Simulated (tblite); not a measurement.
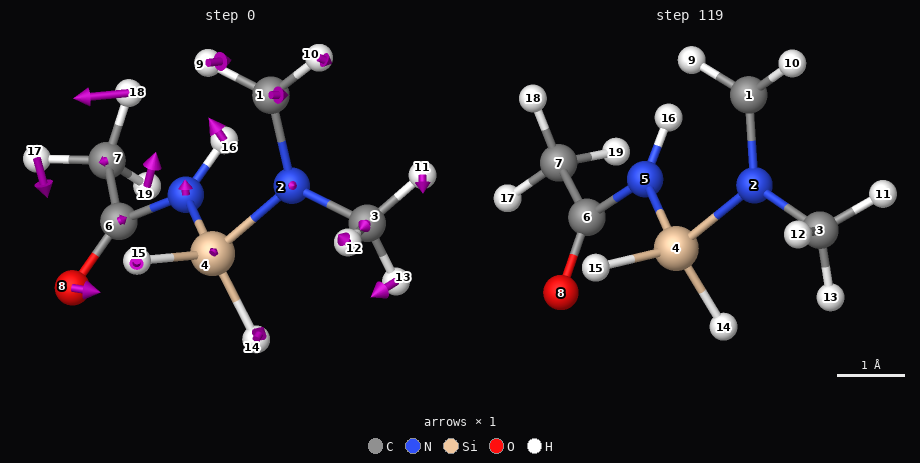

The structure of C₄H₁₁N₂OSi (multiplicity 2) before (left) and after (right) a relaxation, at one scale. The purple arrows give the displacements, at their true length.

Style: ball-and-stick. Shown from a free direction.

Computed with tblite 0.8.0, GFN2-xTB geometry optimisation, gas phase. 

Q: What changed between the two?

A: H18 moves most after the best rigid fit: 0.85 Å. Largest moves by element: H 0.85 Å, O 0.45 Å, C 0.34 Å, N 0.24 Å, Si 0.11 Å. Some distances before and after: Si4–O8 3.041 → 2.689 Å, C1–N2 1.476 → 1.372 Å, Si4–H14 1.488 → 1.456 Å, C1–H10 1.101 → 1.071 Å. Bond angles that change, for instance: Si4–N5–H16 114.4° → 126.3°, Si4–N5–C6 121.8° → 113.6°, N5–C6–O8 126.4° → 118.9°. Among other motions, groups turn about C6–C7 by about 30°. The energy falls by 0.488 eV in 119 geometry steps. The run took 1.4 s on 1 thread of Arm Neoverse N1 (shared host).
